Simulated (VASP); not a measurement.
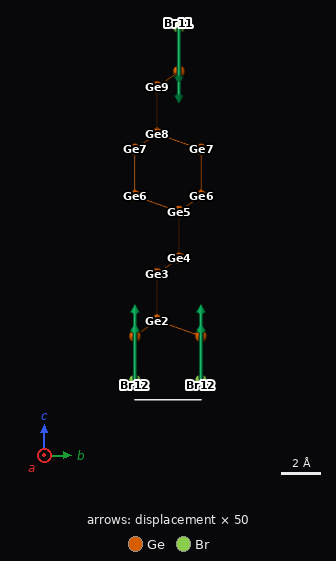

A relaxation of a slab of composition Ge$_{5}$Br. The starting structure is drawn; green arrows show the displacements, magnified 50 times.

The picture is a ball-and-stick view of the 2 × 1 repeat of the cell, outlined in the plane, without the vacuum, seen along the a axis.

The run lets the atoms move in a fixed cell.

Theory: Kohn-Sham DFT of a periodic cell, PBEsol, VASP PAW PBE potentials, recommended in VASP 6.6.1.

Input
```
PREC = Accurate ; ENCUT = 520
EDIFF = 1E-6 ; ISMEAR = 0
SIGMA = 0.03 ; LREAL = F
LASPH = T ; NELM = 120
ALGO = Fast ; ISIF = 2
LWAVE = F ; LCHARG = F
LDIPOL = T ; IDIPOL = 3
DIPOL = 0.5 0.5 0.500 ; GGA = PS
IBRION = 2 ; NSW = 90
EDIFFG = -0.01 ; KPAR = 4
```

Command:
```bash
cat potpaw_PBE.64/Ge_d/POTCAR potpaw_PBE.64/Br/POTCAR > POTCAR
mpirun -np 4 vasp_std > vasp.out
```

> What did the optimiser do to the structure, and how much energy did it gain?

The largest moves relative to the layer's centre, 0.062 Å, are those of Br atoms. Largest moves by element: Br 0.062 Å, Ge 0.035 Å. The cell stays as it was. Among the contacts that change: Br–Ge 2.340 → 2.313 Å, Ge–Ge 2.457 → 2.446 Å. Over 28 geometry steps the energy falls by 21.0 meV per cell of the calculation. Largest force component: 0.39 eV/Å at the start, 0.0099 eV/Å at the end.

Timing: the PBEsol relaxation behind this (12 atoms in its input) took 19 min on 4 MPI ranks of Intel Xeon 6975P-C (Granite Rapids). The host was shared with other jobs, which can slow a run.
